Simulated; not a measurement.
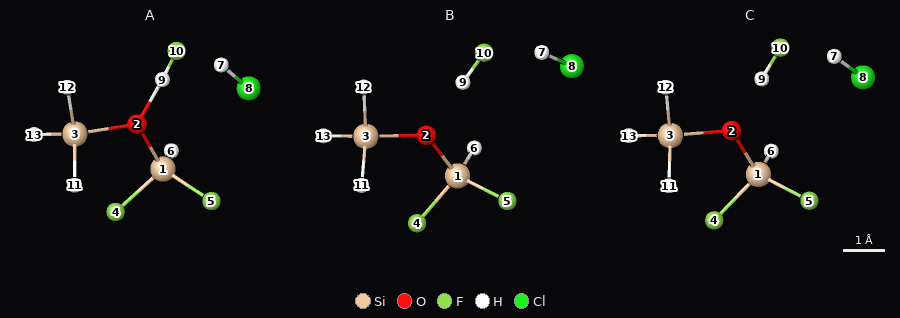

3 geometries from one relaxation of Si$_{2}$H$_{6}$OClF$_{3}$ (started from a transition state, displaced along its imaginary mode), in shuffled order. A ball-and-stick model, seen at a tilt.

Level of theory: RKS PBE0-D4/def2-TZVP. (force threshold 0.005 eV/Å; at most 200 steps)

### Put them in the order of the run, from the start to the converged end.

A, C, B. They are steps 0, 4, 16, at +29.6 kcal/mol, +0.94 kcal/mol relative to the last. The atom that moves furthest after the best rigid fit is Cl8 (0.86 Å). Largest moves by element: Cl 0.86 Å, H 0.61 Å, O 0.38 Å, F 0.38 Å, Si 0.24 Å. Among the contacts that change: Si1–Cl8 2.920 → 3.947 Å, O2–H9 1.366 → 1.686 Å, H9–F10 0.836 → 0.943 Å, H7–Cl8 1.205 → 1.292 Å. Bond angles that change, for instance: Si1–O2–Si3 120.3° → 133.9°, O2–Si1–F4 101.4° → 107.1°, F4–Si1–H6 105.4° → 110.6°. After 14 accepted moves (16 points after the start) the energy has fallen by 29.6 kcal/mol. Largest force component: 10 eV/Å at the start, 0.0025 eV/Å at the end. The line search rejected the trial steps at points 3, 7 of the run, counted from 0.

The PBE0-D4/def2-TZVP run behind this (13 atoms in its input) needed 68 s of wall time on one NVIDIA H100 GPU, with 5 threads of AMD EPYC 7R13. Launch command: `dft run in.yaml --threads 5 --pin off --events-out ev --progress --plain --max-ram 66560MiB --backend cuda --devices 0, --max-vram 37GiB`. The host and GPU were shared, so the time is rough. The program was a development build.
